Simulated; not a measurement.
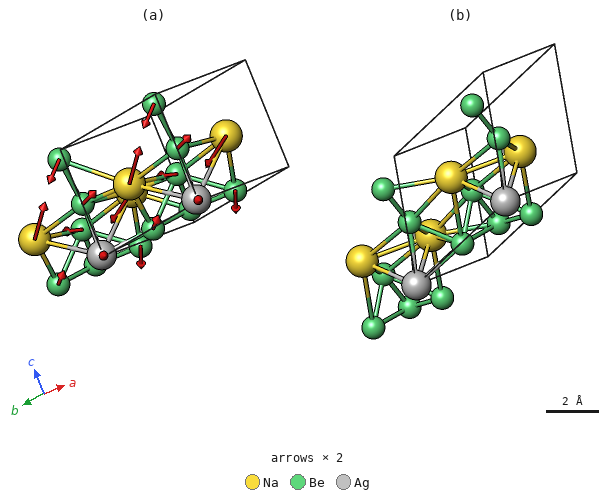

The structure of crystalline Na2Be6Ag (a generated structure, set up in P1) (coarse preliminary run) before (left) and after (right) a relaxation, at one scale. The red arrows give the displacements (the part carried along by the change of the cell is left out), magnified 2 times.

The picture is a ball-and-stick view of the cell of the calculation, reduced to other axes, repeated 1 × 2 × 1 with one cell outlined, seen from a free direction. Lengths and directions refer to the drawn axes.

The calculation used an electronic-structure code, DFT PBE, scalar-relativistic, plane waves, PAW.

Input
```yaml
crystal:
  lattice:
    - [-0.0019929196, 4.2358687765, 4.0645677324]
    - [4.0044791516, 0.0667296484, 3.9958451643]
    - [4.0664603911, 4.2291274479, 0.0047484089]
  atoms:
    - { symbol: Na, position: [0.2448472394, 0.2184326921, 0.283853085] }
    - { symbol: Na, position: [0.8124837002, 0.7424490095, 0.7148996203] }
    - { symbol: Be, position: [0.7264706445, 0.3151066402, 0.2581925844] }
    - { symbol: Be, position: [0.2977897701, 0.7085710181, 0.3058213253] }
    - { symbol: Be, position: [0.2524063697, 0.7378621721, 0.7132702529] }
    - { symbol: Be, position: [0.7532987719, 0.2499167081, 0.7148322776] }
    - { symbol: Be, position: [0.2669595866, 0.362883537, 0.6554487242] }
    - { symbol: Be, position: [0.6990301293, 0.6825118014, 0.3283595963] }
    - { symbol: Ag, position: [0.9467137884, -0.0177335785, 0.025322534] }
basis:
  ecutwfc: 420
kpoints:
  mp_grid: { grid: [6, 6, 6] }
hamiltonian:
  xc: pbe
scf:
  occupations: { method: gaussian, width: 0.2 }
  lower_state_search: "off"
output:
  forces: true
  stress: true
  eigenvalues: true
relax:
  adjacent_minimum: "off"
  f_tol: 0.025
  max_steps: 60
  cell: { stress_tol: 0.25 }
```

Command:
```bash
dft run input.yaml --threads 1 --pin off --max-ram 2048MiB --backend cpu --events-out ev --progress --plain --runs-dir out
```

Summarise the run.

The run was cut off at its time limit before the relaxation converged, so the last structure is only a point on the way. The atom that moves furthest relative to the cell is Na2 (0.95 Å along [−1 3 −2]). By element the largest moves are Na 0.95 Å, Be 0.63 Å, Ag 0.32 Å. The drawn cell changes as follows: a 5.657 → 4.761 Å (−15.8 %), b 5.748 → 6.434 Å (+11.9 %), c 5.767 → 6.535 Å (+13.3 %), α 119.7° → 137.4°, β 118.2° → 112.3°, γ 90.1° → 85.4°; the volume changes by −12.9 %. Some distances before and after: Be4–Be8 3.522 → 2.183 Å, Na1–Na2 4.240 → 2.910 Å, Be3–Be8 3.469 → 2.235 Å, Na2–Ag9 4.119 → 2.914 Å. New bonds form: Na1–Ag9 (3.57 → 2.85 Å), Na1–Ag9 (3.78 → 2.93 Å), Na1–Na2 (4.22 → 3.30 Å), Na1–Na2 (4.24 → 2.91 Å). Among the angles between lasting bonds that change: Na1–Be8–Na1 167.0° → 114.4°, Na2–Be6–Na2 167.8° → 118.4°, Na2–Be4–Ag9 78.4° → 127.2°. The space group stays P1 (No. 1). Over 8 geometry steps the energy falls by 377 meV per atom. Largest force component: 1.7 eV/Å at the start, 0.8 eV/Å at the end. Pressure: 0.15 GPa at the start and −0.68 GPa at the end. Cost: 5.6 min on 1 thread of Intel(R) Xeon(R) Platinum 8488C (Sapphire Rapids) (shared host), peak memory 0.74 GiB.
